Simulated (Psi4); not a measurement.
**GaH2I (SMILES [GaH2][I]) at HSE06/def2-SVPD (core potential)**

What is the vertical ionisation energy of GaH2I at HSE06/def2-SVPD (core potential)? 

Program for the calculation: Psi4 1.11.

5 further runs of the same task are left out: 4 that didn't finish, 1 set aside as unsound or not needed.

### 1 The structure to begin with

The species is GaH2I (4 atoms), meant as a singlet with charge 0. SMILES: `[GaH2][I]`. The shape is that of a PBE0-D4/def2-TZVP optimisation.

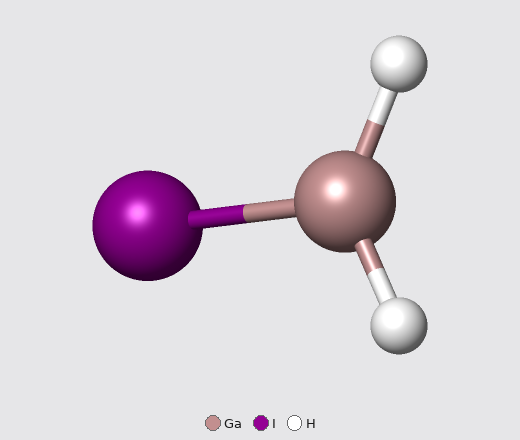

The structure, seen from a chosen angle (gallium pink, iodine purple, hydrogen white).

### 2 Energy and gradient at HSE06/def2-SVPD (core potential)

Contents of gah2i.py:

```python
import psi4

psi4.set_memory('1600 MB')
psi4.set_num_threads(1)
psi4.set_output_file('run.log', False)

m = psi4.geometry("""
0 1
Ga    -0.241800     0.031600    -0.115700
I      2.012900    -0.379900     0.860000
H     -1.396100    -0.855100     0.440200
H     -0.319500     1.143100    -1.204900
symmetry c1
no_reorient
no_com
""")

options = {'basis': 'def2-SVPD', 'puream': True, 'e_convergence': 1e-09, 'd_convergence': 1e-08, 'scf_type': 'pk', 'dft_radial_points': 99, 'dft_spherical_points': 590}
psi4.set_options(options)

result = psi4.gradient('hse06')
print('gradient / Eh bohr^-1')
print(result.np.round(6))
```

The run is started by

```console
$ python gah2i.py
```

run.log:

```text
[...]
    !!!  WARNING: ECP capability is in beta. Please check occupations closely.  !!!
[...]
  Running in c1 symmetry.
[...]
  Nuclear repulsion =  193.514865628675494
[...]
  Multiplicity = 1
[...]
  Nalpha       = 29
  Nbeta        = 29
[...]
    Number of basis functions: 89
[...]
   @RKS iter   1: -2221.21445204159272   -3.29762e+00   2.94056e-02 ADIIS/DIIS
[...]
   @RKS iter  19: -2223.29849111784915   -6.00267e-10   9.57883e-10 DIIS
[...]
    Orbital Energies [Eh]
    ---------------------
    Doubly Occupied:
       1A   -372.899864     2A    -46.058493     3A    -40.779204
       4A    -40.776249     5A    -40.774868     6A     -6.881015
       7A     -5.582046     8A     -4.893843     9A     -4.887022
      10A     -4.884590    11A     -3.854021    12A     -3.846508
      13A     -3.842015    14A     -1.920959    15A     -1.919010
      16A     -1.916953    17A     -1.910976    18A     -1.910837
      19A     -0.878050    20A     -0.874958    21A     -0.870763
      22A     -0.869135    23A     -0.868727    24A     -0.689559
      25A     -0.460166    26A     -0.334029    27A     -0.314032
      28A     -0.274864    29A     -0.259815
[...]
  @RKS Final Energy: -2223.29849111784915
   => Energetics <=
    Nuclear Repulsion Energy =            193.5148656286754942
    One-Electron Energy =               -3588.4291029998448721
    Two-Electron Energy =                1246.4538272655217952
    DFT Exchange-Correlation Energy =     -74.8380810122009876
    Empirical Dispersion Energy =           0.0000000000000000
    VV10 Nonlocal Energy =                  0.0000000000000000
    Total Energy =                      -2223.2984911178486982
[...]
 Multipole Moments:
 ------------------------------------------------------------------------------------
     Multipole            Electronic (a.u.)      Nuclear  (a.u.)        Total (a.u.)
 ------------------------------------------------------------------------------------
 L = 1.  Multiply by 2.5417464519 to convert [e a0] to [Debye]
 Dipole X            :        -78.2245655           77.6887197           -0.5358458
 Dipole Y            :         15.6500594          -15.5522570            0.0978024
 Dipole Z            :        -32.6379766           32.4061574           -0.2318192
 Magnitude           :                                                    0.5919765
[...]
  -Total Gradient:
     Atom            X                  Y                   Z
    ------   -----------------  -----------------  -----------------
       1        0.002320638288    -0.000430896776     0.001017775873
       2       -0.002059756969     0.000375085080    -0.000892787270
       3       -0.000171615438    -0.000072389953     0.000022950252
       4       -0.000071394491     0.000124575645    -0.000140728385
[...]
```

On the terminal:

```text
gradient / Eh bohr^-1
[[ 2.321e-03 -4.310e-04  1.018e-03]
 [-2.060e-03  3.750e-04 -8.930e-04]
 [-1.720e-04 -7.200e-05  2.300e-05]
 [-7.100e-05  1.250e-04 -1.410e-04]]
```

It took 49 s on 1 thread of Intel Xeon Platinum 8375C at 2.90GHz (Ice Lake), shared host; peak memory 0.88 GiB.

### 3 The doublet cation at the same level

Contents of input.in:

```
memory 1600 MB

molecule system {
  1 2
  Ga    -0.241800     0.031600    -0.115700
  I      2.012900    -0.379900     0.860000
  H     -1.396100    -0.855100     0.440200
  H     -0.319500     1.143100    -1.204900
  symmetry c1
  no_reorient
  no_com
}

set reference uks
set puream true
set e_convergence 1e-09
set d_convergence 1e-08
set scf_type pk
set dft_radial_points 99
set dft_spherical_points 590
set maxiter 200

result, w = gradient('hse06/def2-SVPD', return_wfn=True)
oeprop(w, 'WIBERG_LOWDIN_INDICES', 'MULLIKEN_CHARGES', 'LOWDIN_CHARGES', title='HSE06')
```

The run is started by

```console
$ psi4 -n 1 input.in input.out
```

input.out:

```text
[...]
    !!!  WARNING: ECP capability is in beta. Please check occupations closely.  !!!
[...]
  Running in c1 symmetry.
[...]
  Nuclear repulsion =  193.514865628675494
[...]
  Multiplicity = 2
[...]
  Nalpha       = 29
  Nbeta        = 28
[...]
    Number of basis functions: 89
[...]
   @UKS iter   1: -2220.92018583231402   -3.00335e+00   2.89187e-02 ADIIS/DIIS
[...]
   @UKS iter  17: -2222.94345506542186   -9.64064e-10   6.22990e-09 DIIS
[...]
   @S^2 Observed:                7.538269296E-01
[...]
  @UKS Final Energy: -2222.94345506542186
   => Energetics <=
    Nuclear Repulsion Energy =            193.5148656286754942
    One-Electron Energy =               -3574.5141413719957200
    Two-Electron Energy =                1232.6642771535457541
    DFT Exchange-Correlation Energy =     -74.6084564756475430
    Empirical Dispersion Energy =           0.0000000000000000
    VV10 Nonlocal Energy =                  0.0000000000000000
    Total Energy =                      -2222.9434550654218583
[...]
 Multipole Moments:
 ------------------------------------------------------------------------------------
     Multipole            Electronic (a.u.)      Nuclear  (a.u.)        Total (a.u.)
 ------------------------------------------------------------------------------------
 L = 1.  Multiply by 2.5417464519 to convert [e a0] to [Debye]
 Dipole X            :        -76.0496954           77.6887197            1.6390243
 Dipole Y            :         15.2294645          -15.5522570           -0.3227925
 Dipole Z            :        -31.7177674           32.4061574            0.6883900
 Magnitude           :                                                    1.8067862
[...]
  -Total Gradient:
     Atom            X                  Y                   Z
    ------   -----------------  -----------------  -----------------
       1        0.019324767583    -0.003533546873     0.008374375984
       2       -0.010911518926     0.001992146663    -0.004722765990
       3       -0.003496505213     0.002064987922    -0.002887718344
       4       -0.004898330824    -0.000525605823    -0.000756577438
[...]
  Mulliken Charges: (a.u.)
   Center  Symbol    Alpha    Beta     Spin     Total
       1    GA    15.20352 15.28185 -0.07832  0.51463
       2     I    12.79701 11.90859  0.88843  0.29440
       3     H     0.49972  0.40479  0.09494  0.09549
       4     H     0.49974  0.40478  0.09496  0.09548
   Total alpha = 29.00000, Total beta = 28.00000, Total charge =  1.00000
  Lowdin Charges: (a.u.)
   Center  Symbol    Alpha    Beta     Spin     Total
       1    GA    15.31478 15.24247  0.07231  0.44275
       2     I    12.55168 11.75490  0.79677  0.69342
[...]
```

Run time: 54 s. Hardware: 1 thread of Intel Xeon Platinum 8375C at 2.90GHz (Ice Lake), shared host; peak memory 0.88 GiB.

### 4 Results

At HSE06/def2-SVPD (core potential):

| quantity | value |
| --- | --- |
| singlet GaH2I: total energy | -2223.29849 Eh |
| singlet GaH2I: dipole moment | 1.50 D |
| singlet GaH2I: HOMO energy | -7.07 eV |
| singlet GaH2I: LUMO energy | -2.44 eV |
| singlet GaH2I: HOMO–LUMO gap | 4.63 eV |
| singlet GaH2I: largest force on an atom | 0.132 eV/Å |
| doublet cation: total energy | -2222.94346 Eh |
| doublet cation: HOMO energy (highest over α and β) | -13.91 eV |
| doublet cation: LUMO energy (lowest over α and β) | -12.25 eV |
| doublet cation: ⟨S²⟩ | 0.754 |
| doublet cation: largest force on an atom | 1.098 eV/Å |
| vertical ionisation energy (to the doublet cation) | 9.661 eV |

Removing an electron at fixed nuclei costs 9.66 eV (223 kcal/mol). −ε(HOMO) before ionisation, 7.07 eV, is 2.59 eV below this ionisation energy. Mulliken charges (doublet cation) run from +0.10 on H4 to +0.51 on Ga1; in a basis this large or diffuse they mean little.
